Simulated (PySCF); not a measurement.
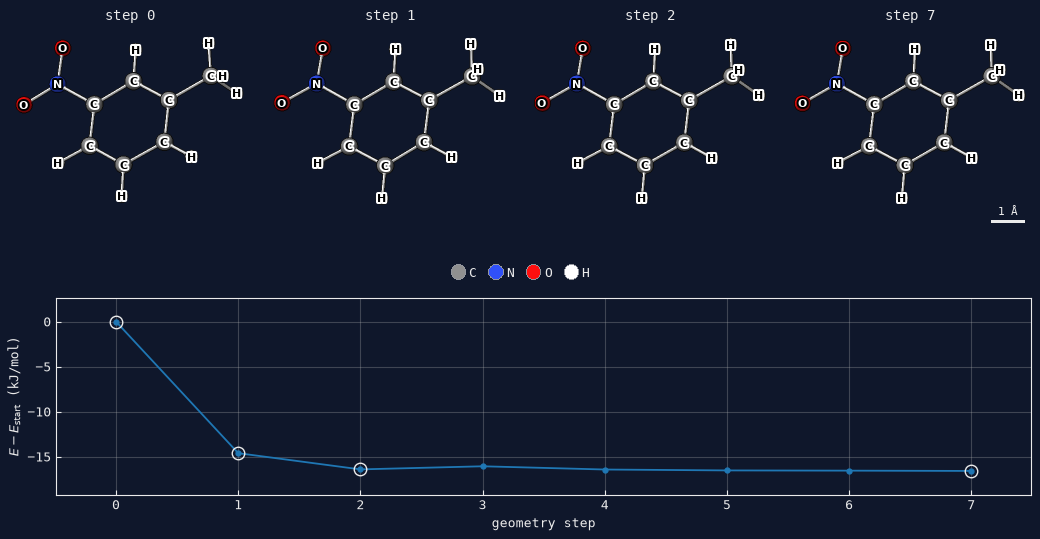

Frames of a relaxation of C7H7NO2, marked on the history of the run. The picture is a ball-and-stick view, seen from a free direction.

The start comes from GFN2-xTB. Its atoms were then displaced at random by about 0.01 Å.

Method: PBE0-D3(BJ)/def2-SVP geometry optimisation, gas phase in PySCF. 

Question: Describe the path.

Answer: The atom that moves furthest after the best rigid fit is an H atom (0.23 Å). By element the largest moves are H 0.23 Å, O 0.11 Å, C 0.05 Å, N 0.04 Å. Among the contacts that change: C–C 1.434 → 1.393 Å, C–H 1.061 → 1.098 Å, C–C 1.358 → 1.392 Å, C–H 1.125 → 1.101 Å. Bond angles that change, for instance: H–C–H 103.3° → 107.1°, C–C–H 122.9° → 119.7°, C–C–H 117.2° → 120.0°. After 7 geometry steps the energy has fallen by 16.6 kJ/mol. From step 0 to 1: an H atom moves most (0.26 Å), energy −14.6 kJ/mol. From step 1 to 2: H atoms move most (0.04 Å), energy −1.80 kJ/mol. From step 2 to 7: energy −0.17 kJ/mol.

```json
{"step": "0", "E − E(0), kJ/mol": "0.00"}
{"step": "1", "E − E(0), kJ/mol": "-14.61"}
{"step": "2", "E − E(0), kJ/mol": "-16.41"}
{"step": "3", "E − E(0), kJ/mol": "-16.06"}
{"step": "4", "E − E(0), kJ/mol": "-16.42"}
{"step": "5", "E − E(0), kJ/mol": "-16.52"}
{"step": "6", "E − E(0), kJ/mol": "-16.55"}
{"step": "7", "E − E(0), kJ/mol": "-16.58"}
```

The PBE0-D3(BJ)/def2-SVP geometry optimisation behind this (17 atoms in its input) took 1.7 min (wall time) on one thread of Arm Neoverse V2, with a peak memory of 0.72 GiB. The host was shared with other jobs, which can slow a run.
